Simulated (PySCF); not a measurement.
# C4H8OSi2: runs on many settings

Aim: see how C4H8OSi2 (`[SiH3]O[SiH]1C=CC=C1`) answers to the choice of functional, basis, grid and SCF options.

The runs use PySCF 2.14.0, with density-fitted response routines of our own; the level of theory stands in each step. All values are computed, except where a source is named. Atoms count from 0, in the outputs and in this text.

**1. Starting geometry**

15 atoms, charge 0, multiplicity 1; geometry from: GFN2-xTB.

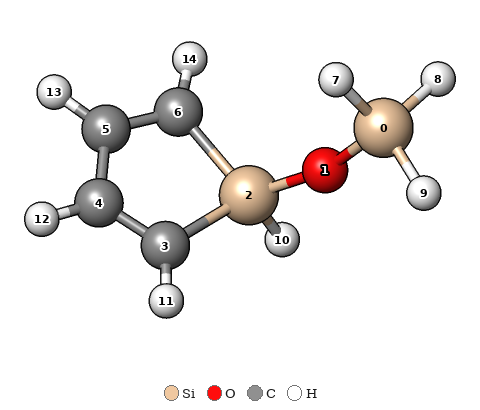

The starting geometry (silicon light orange, oxygen red, carbon grey, hydrogen white), atoms numbered.

**2. Nuclear shieldings: PBE0/pcSseg-1**

What the job is given:

```
{"job": {"kind": "nmr", "xc": "PBE0", "basis": "pcSseg-1"}, "charge": 0, "multiplicity": 1}
Si     2.886126    -0.470139     0.048235
O      1.520021     0.169967    -0.541585
Si    -0.012708     0.653863    -0.742357
C     -1.276181    -0.731299    -0.975842
C     -2.198173    -0.649224    -0.011021
C     -2.003369     0.400165     0.984911
C     -0.923221     1.172894     0.830027
H      2.565196    -1.307399     1.202749
H      3.727821     0.664992     0.421814
H      3.452174    -1.247814    -1.051730
H      0.045822     1.653324    -1.805439
H     -1.330838    -1.468311    -1.759331
H     -3.051385    -1.308480     0.074089
H     -2.714376     0.499729     1.793752
H     -0.691324     1.975723     1.509817
```

Level: GIAO PBE0/pcSseg-1 NMR shielding, non-relativistic, gas phase.

Launch:

```console
OMP_NUM_THREADS=1 python probes_run.py task.json out
```

The driver reads the jobs from task.json and runs them one after another.

The program printed:

```text
coarse grid: 13640 points
cycle   1  E = -810.7403648841  dE =  9.422e-01  |g| = 8.049e-01  |ddm| = 3.668e+00
cycle   2  E = -810.5689247418  dE =  1.714e-01  |g| = 1.242e+00  |ddm| = 1.567e+00
cycle   3  E = -810.8590397670  dE = -2.901e-01  |g| = 1.383e-01  |ddm| = 1.103e+00
cycle   4  E = -810.8630561910  dE = -4.016e-03  |g| = 4.158e-02  |ddm| = 1.621e-01
cycle   5  E = -810.8634873532  dE = -4.312e-04  |g| = 1.279e-02  |ddm| = 4.877e-02
cycle   6  E = -810.8635221047  dE = -3.475e-05  |g| = 4.756e-03  |ddm| = 1.325e-02
cycle   7  E = -810.8635277953  dE = -5.691e-06  |g| = 6.828e-04  |ddm| = 4.650e-03
final grid: 122872 points
cycle   8  E = -810.9147223866  dE = -1.542e-05  |g| = 9.368e-03  |ddm| = 2.270e-02
cycle   9  E = -810.9147017674  dE =  2.062e-05  |g| = 1.401e-02  |ddm| = 1.723e-02
cycle  10  E = -810.9147402192  dE = -3.845e-05  |g| = 1.232e-03  |ddm| = 1.071e-02
cycle  11  E = -810.9147405383  dE = -3.192e-07  |g| = 1.946e-04  |ddm| = 1.128e-03
cycle  12  E = -810.9147405456  dE = -7.237e-09  |g| = 7.849e-05  |ddm| = 2.113e-04
cycle  13  E = -810.9147405469  dE = -1.271e-09  |g| = 3.371e-05  |ddm| = 8.628e-05
cycle  14  E = -810.9147405472  dE = -3.006e-10  |g| = 2.822e-06  |ddm| = 3.648e-05
converged SCF energy = -810.9147405472

GIAO shielding tensors (ppm)
atom      isotropic    diamagn.    paramagn.     s11        s22        s33       span
  0 Si     391.512     879.468    -487.956    354.450    358.585    461.500    107.050
  1 O      332.150     397.626     -65.476    265.256    363.298    367.897    102.640
  2 Si     370.162     880.034    -509.872    326.824    385.927    397.736     70.912
  3 C       52.199     262.263    -210.064    -59.459     40.758    175.298    234.757
  4 C       31.552     255.561    -224.009    -93.328     41.944    146.040    239.368
  5 C       31.313     255.564    -224.251    -93.658     41.615    145.981    239.638
  6 C       52.718     262.316    -209.598    -58.663     41.467    175.352    234.015
  7 H       26.623      29.965      -3.342     23.074     25.499     31.295      8.221
  8 H       26.525      28.510      -1.985     23.039     24.908     31.629      8.590
  9 H       26.548      28.510      -1.962     23.006     24.956     31.683      8.677
 10 H       26.417      28.419      -2.002     22.901     24.490     31.858      8.957
 11 H       25.741      31.816      -6.076     23.148     26.935     27.139      3.991
 12 H       24.604      31.062      -6.458     21.898     24.199     27.715      5.818
 13 H       24.595      31.143      -6.547     21.869     24.191     27.726      5.856
 14 H       25.760      32.006      -6.246     23.168     26.973     27.139      3.972
```

Run time: 24 s. Hardware: 1 thread of Arm Neoverse V1, shared host; peak memory 0.79 GiB.

Shifts follow as δ = σ(reference) − σ, with reference shieldings (ppm) from runs at the same level and on the same kind of geometry: 1H TMS 31.72, 13C TMS 186.9, 29Si TMS 349.2, 17O H2O 336.1. The references are single molecules in the gas phase, so shifts against H2O, NH3, PH3, H3PO4 or CFCl3 are not on the usual liquid scales and can be off by tens of ppm. Atoms listed in one row are averaged.

```tsv
atoms	environment	σ (ppm)	δ (ppm)	δ scaled to CDCl3
C4, C5	alkene CH	31.4	155.5	149.8
C3, C6	alkene CH	52.5	134.5	129.3
H12, H13	hydrogen on an alkene CH	24.60	7.12	6.82
H11, H14	hydrogen on an alkene CH	25.75	5.97	5.73
H10	hydrogen on a silicon bonded to 2 C, O, in a 5-membered ring	26.42	5.30	–
H7, H8, H9	hydrogen on a silicon bonded to O	26.57	5.15	–
Si2	silicon bonded to 2 C, O, H, in a 5-membered ring	370.2	-21.0	–
Si0	silicon bonded to O, 3 H	391.5	-42.4	–
O1	oxygen bonded to 2 Si	332.2	3.9	–
```

The scaled column applies a straight-line fit of computed shieldings to shifts measured in CDCl3 (root-mean-square error 0.16 ppm for H, 1.9 ppm for C).

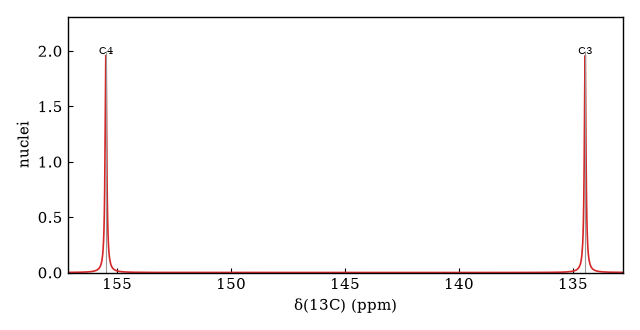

13C lines at the computed shifts, without couplings. Lines are broadened to a width of 0.08 ppm (Lorentzian).

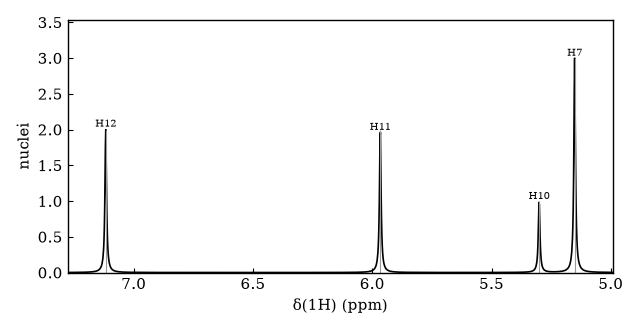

1H lines at the computed shifts, without couplings. Lines are broadened to a width of 0.01 ppm (Lorentzian).

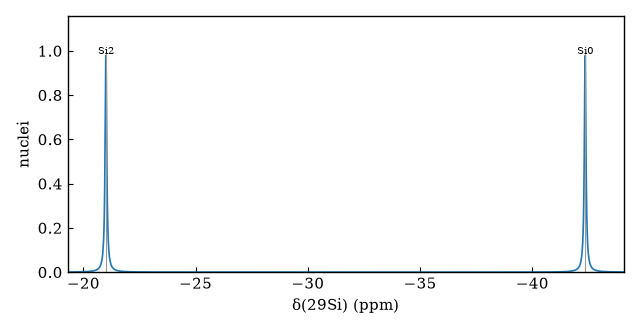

29Si lines at the computed shifts, without couplings. Lines are broadened to a width of 0.09 ppm (Lorentzian).

Charges from the same density, by scheme (e):

```tsv
atoms	Mulliken	IAO	Hirshfeld	ESP fit
Si0	0.73	0.90	0.40	0.59
O1	-0.71	-0.87	-0.30	-0.43
Si2	1.12	1.14	0.42	0.77
C3, C6	-0.42	-0.46	-0.15	-0.46
C4, C5	-0.11	-0.13	-0.04	-0.04
```

Mulliken charges:

Si0 0.73; O1 -0.71; Si2 1.12; C3 -0.42; C4 -0.11; C5 -0.11; C6 -0.42; H7 -0.12; H8 -0.13; H9 -0.13; H10 -0.12; H11 0.11; H12 0.09; H13 0.09; H14 0.11

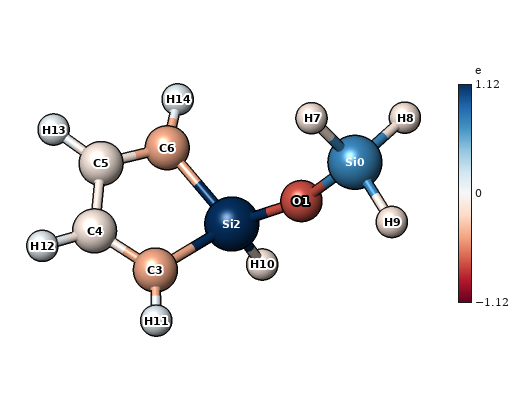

Mulliken charges, as colours on the atoms.

Mayer bond orders: Si0–O1 0.92, O1–Si2 0.97, Si2–C3 0.84, C3–C4 1.86, C4–C5 1.06, C5–C6 1.86, C6–Si2 0.84.

Ring of atoms Si2, C3, C4, C5, C6: NICS(0) 3.5, NICS(1) 0.0, NICS(1)zz 6.1 ppm (means of both faces).

**3. Ultraviolet spectrum: PBE0/def2-SVPD**

The job, as its differences from that of step 2:

```diff
@@ -1,2 +1,2 @@
-{"job": {"kind": "nmr", "xc": "PBE0", "basis": "pcSseg-1"}, "charge": 0, "multiplicity": 1}
+{"job": {"kind": "uv", "xc": "PBE0", "basis": "def2-SVPD", "nstates": 6, "ntriplets": 2}, "charge": 0, "multiplicity": 1}
 Si     2.886126    -0.470139     0.048235
```

Method: TDDFT PBE0/def2-SVPD, vertical, gas phase, core orbitals frozen in the response.

The program printed:

```text
coarse grid: 13640 points
cycle   1  E = -810.3911802683  dE =  8.955e-01  |g| = 7.613e-01  |ddm| = 7.087e+00
cycle   2  E = -810.2130650270  dE =  1.781e-01  |g| = 1.211e+00  |ddm| = 2.520e+00
cycle   3  E = -810.5053687142  dE = -2.923e-01  |g| = 1.293e-01  |ddm| = 1.425e+00
cycle   4  E = -810.5090547674  dE = -3.686e-03  |g| = 4.509e-02  |ddm| = 3.645e-01
cycle   5  E = -810.5095975604  dE = -5.428e-04  |g| = 1.267e-02  |ddm| = 1.394e-01
cycle   6  E = -810.5096350651  dE = -3.750e-05  |g| = 4.374e-03  |ddm| = 3.414e-02
cycle   7  E = -810.5096399881  dE = -4.923e-06  |g| = 6.795e-04  |ddm| = 1.102e-02
final grid: 122872 points
cycle   8  E = -810.6209079816  dE = -1.536e-05  |g| = 8.385e-03  |ddm| = 1.020e-01
cycle   9  E = -810.6208891885  dE =  1.879e-05  |g| = 1.272e-02  |ddm| = 3.095e-02
cycle  10  E = -810.6209238708  dE = -3.468e-05  |g| = 1.112e-03  |ddm| = 1.840e-02
cycle  11  E = -810.6209241586  dE = -2.878e-07  |g| = 1.503e-04  |ddm| = 1.977e-03
cycle  12  E = -810.6209241633  dE = -4.750e-09  |g| = 6.523e-05  |ddm| = 6.479e-04
cycle  13  E = -810.6209241641  dE = -8.031e-10  |g| = 3.481e-05  |ddm| = 2.033e-04
cycle  14  E = -810.6209241645  dE = -3.386e-10  |g| = 1.635e-06  |ddm| = 1.024e-04
converged SCF energy = -810.6209241645

Static polarisability (au): isotropic 94.673, principal 78.415 93.373 112.231

Singlet excitations
state   eV       nm        f      main configurations
  1   4.0232    308.2   0.03773   H->L 0.97
  2   4.9499    250.5   0.00321   H-1->L 0.95
  3   5.3956    229.8   0.00480   H-2->L 0.96
  4   6.2464    198.5   0.00609   H->L+1 0.94
  5   6.4638    191.8   0.00946   H->L+3 0.46, H-4->L 0.43
  6   6.4994    190.8   0.00102   H->L+2 0.59, H->L+4 0.33

Triplet excitations (Tamm-Dancoff, eV): 2.4072 4.4859
```

Wall time 32 s (1 thread of Arm Neoverse V1, shared host); peak memory 0.94 GiB.

Frontier orbitals and where they lie:

```tsv
orbital	eV	atoms
HOMO−3	-9.38	Si0 24 %, H9 18 %, O1 16 %
HOMO−2	-8.43	O1 28 %, Si2 14 %, H10 13 %
HOMO−1	-8.21	O1 20 %, C3 18 %, C6 17 %
HOMO	-6.73	C3 26 %, C6 26 %, C4 18 %
LUMO	-1.77	C5 18 %, C4 18 %, C6 18 %
LUMO+1	0.32	Si0 39 %, H8 11 %, H7 11 %
LUMO+2	0.80	Si0 38 %, H7 8 %, H8 7 %
```

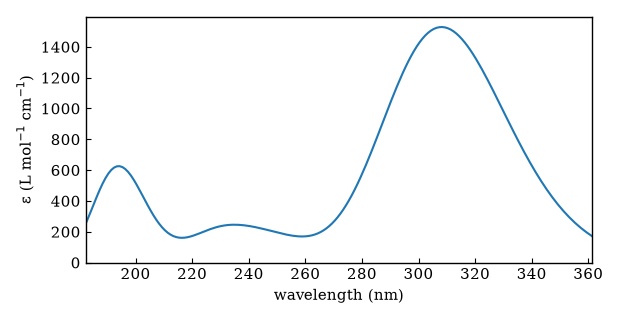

Absorption spectrum: each of the 6 states is a Gaussian band of 0.4 eV half-width at 1/e. Beyond the last state computed it falls off for lack of states.

Further results of this job:

```tsv
property	computed
dipole moment (D)	0.69
polarisability (Å³)	14.03
HOMO–LUMO gap (eV)	4.97
−ε(HOMO) (eV)	6.73
```

**4. NMR shieldings: BHandHLYP/pcSseg-1 in chloroform**

The job, as its differences from that of step 3:

```diff
@@ -1,2 +1,2 @@
-{"job": {"kind": "uv", "xc": "PBE0", "basis": "def2-SVPD", "nstates": 6, "ntriplets": 2}, "charge": 0, "multiplicity": 1}
+{"job": {"kind": "nmr", "xc": "BHandHLYP", "basis": "pcSseg-1", "solvent": "chloroform", "pop": true}, "charge": 0, "multiplicity": 1}
 Si     2.886126    -0.470139     0.048235
```

Level: GIAO BHandHLYP/pcSseg-1 NMR shielding, non-relativistic, IEF-PCM chloroform.

The program printed:

```text
coarse grid: 13640 points
cycle   1  E = -811.1593542122  dE =  1.074e+00  |g| = 7.324e-01  |ddm| = 3.606e+00
cycle   2  E = -811.1379483142  dE =  2.141e-02  |g| = 8.431e-01  |ddm| = 1.085e+00
cycle   3  E = -811.2634116691  dE = -1.255e-01  |g| = 7.531e-02  |ddm| = 6.250e-01
cycle   4  E = -811.2644456764  dE = -1.034e-03  |g| = 3.279e-02  |ddm| = 9.275e-02
cycle   5  E = -811.2647177231  dE = -2.720e-04  |g| = 3.456e-03  |ddm| = 3.146e-02
cycle   6  E = -811.2647203787  dE = -2.656e-06  |g| = 1.069e-03  |ddm| = 4.921e-03
final grid: 122872 points
cycle   7  E = -811.3037705019  dE = -1.114e-05  |g| = 2.665e-03  |ddm| = 1.054e-02
cycle   8  E = -811.3037707718  dE = -2.700e-07  |g| = 2.526e-03  |ddm| = 4.174e-03
cycle   9  E = -811.3037721958  dE = -1.424e-06  |g| = 3.519e-04  |ddm| = 1.911e-03
cycle  10  E = -811.3037722188  dE = -2.304e-08  |g| = 9.480e-05  |ddm| = 3.005e-04
cycle  11  E = -811.3037722213  dE = -2.458e-09  |g| = 2.276e-05  |ddm| = 1.114e-04
cycle  12  E = -811.3037722214  dE = -1.410e-10  |g| = 3.598e-06  |ddm| = 3.130e-05
converged SCF energy = -811.3037722214

GIAO shielding tensors (ppm)
atom      isotropic    diamagn.    paramagn.     s11        s22        s33       span
  0 Si     402.861     877.935    -475.074    371.196    374.845    462.543     91.347
  1 O      331.661     399.593     -67.931    276.217    356.364    362.403     86.186
  2 Si     381.202     878.579    -497.376    342.990    396.381    404.237     61.248
  3 C       50.901     262.697    -211.796    -69.188     45.092    176.799    245.987
  4 C       28.972     256.037    -227.066   -105.528     43.831    148.613    254.141
  5 C       28.777     256.050    -227.273   -105.807     43.569    148.568    254.375
  6 C       51.338     262.720    -211.382    -68.548     45.703    176.860    245.408
  7 H       27.152      30.182      -3.030     23.594     26.065     31.797      8.204
  8 H       27.057      28.764      -1.707     23.576     25.424     32.171      8.595
  9 H       27.080      28.768      -1.687     23.543     25.465     32.232      8.688
 10 H       26.934      28.824      -1.890     23.375     24.994     32.434      9.059
 11 H       25.915      31.873      -5.959     23.481     26.827     27.436      3.955
 12 H       24.727      31.002      -6.275     21.949     24.112     28.119      6.170
 13 H       24.720      31.088      -6.368     21.926     24.104     28.130      6.204
 14 H       25.927      32.068      -6.140     23.487     26.853     27.442      3.955
```

Run time: 22 s. Hardware: 1 thread of Arm Neoverse V1, shared host; peak memory 0.89 GiB.

In short: δ C4 158.4, C3 136.1, Si2 -25.0, Si0 -46.7, H12 7.16, H11 5.96 ppm (means over like atoms).

**5. Nuclear shieldings: CAM-B3LYP/pcSseg-0**

The job, as its differences from that of step 4:

```diff
@@ -1,2 +1,2 @@
-{"job": {"kind": "nmr", "xc": "BHandHLYP", "basis": "pcSseg-1", "solvent": "chloroform", "pop": true}, "charge": 0, "multiplicity": 1}
+{"job": {"kind": "nmr", "xc": "CAM-B3LYP", "basis": "pcSseg-0", "pop": false}, "charge": 0, "multiplicity": 1}
 Si     2.886126    -0.470139     0.048235
```

With the program's defaults for keys left out, this is: GIAO CAM-B3LYP/pcSseg-0 NMR shielding, non-relativistic, gas phase.

The program printed:

```text
coarse grid: 13640 points
cycle   1  E = -810.0388606009  dE =  1.042e+00  |g| = 7.573e-01  |ddm| = 4.124e+00
cycle   2  E = -809.9796913945  dE =  5.917e-02  |g| = 9.696e-01  |ddm| = 2.090e+00
cycle   3  E = -810.1451093576  dE = -1.654e-01  |g| = 7.836e-02  |ddm| = 1.290e+00
cycle   4  E = -810.1464519883  dE = -1.343e-03  |g| = 2.555e-02  |ddm| = 1.532e-01
cycle   5  E = -810.1466271575  dE = -1.752e-04  |g| = 3.649e-03  |ddm| = 3.438e-02
cycle   6  E = -810.1466309798  dE = -3.822e-06  |g| = 8.166e-04  |ddm| = 6.981e-03
final grid: 122872 points
cycle   7  E = -810.1791118624  dE = -1.238e-05  |g| = 2.292e-03  |ddm| = 1.276e-02
cycle   8  E = -810.1791122198  dE = -3.573e-07  |g| = 2.089e-03  |ddm| = 5.298e-03
cycle   9  E = -810.1791132951  dE = -1.075e-06  |g| = 3.760e-04  |ddm| = 2.350e-03
cycle  10  E = -810.1791133273  dE = -3.226e-08  |g| = 8.727e-05  |ddm| = 4.908e-04
cycle  11  E = -810.1791133300  dE = -2.613e-09  |g| = 1.482e-05  |ddm| = 1.636e-04
cycle  12  E = -810.1791133300  dE = -6.048e-11  |g| = 8.208e-06  |ddm| = 3.350e-05
converged SCF energy = -810.1791133300

GIAO shielding tensors (ppm)
atom      isotropic    diamagn.    paramagn.     s11        s22        s33       span
  0 Si     420.167     876.893    -456.726    370.392    375.245    514.866    144.474
  1 O      377.322     411.069     -33.747    239.490    444.303    448.172    208.683
  2 Si     368.617     877.013    -508.397    301.986    397.383    406.482    104.496
  3 C       54.116     268.087    -213.971    -62.790     41.449    183.688    246.478
  4 C       34.135     261.512    -227.377    -97.843     44.088    156.159    254.002
  5 C       33.659     261.457    -227.798    -98.422     43.328    156.072    254.493
  6 C       55.067     267.932    -212.866    -61.250     42.600    183.850    245.100
  7 H       27.902      29.327      -1.425     23.300     27.115     33.291      9.991
  8 H       27.756      29.030      -1.274     23.287     26.283     33.700     10.413
  9 H       27.736      29.049      -1.312     23.187     26.285     33.737     10.549
 10 H       27.394      29.027      -1.633     23.146     25.589     33.447     10.301
 11 H       27.327      32.630      -5.303     25.470     27.672     28.840      3.370
 12 H       26.351      30.560      -4.209     24.076     26.063     28.914      4.839
 13 H       26.335      30.643      -4.308     24.033     26.067     28.905      4.872
 14 H       27.388      32.698      -5.310     25.524     27.723     28.917      3.393
```

It took 9.2 s on 1 thread of Arm Neoverse V1, shared host; peak memory 0.56 GiB.

This run: δ C4 160.5, C3 139.8, Si2 -29.3, Si0 -80.9, H12 6.98, H11 5.96 ppm (means over like atoms).

(Continued in part 2 of 2.)
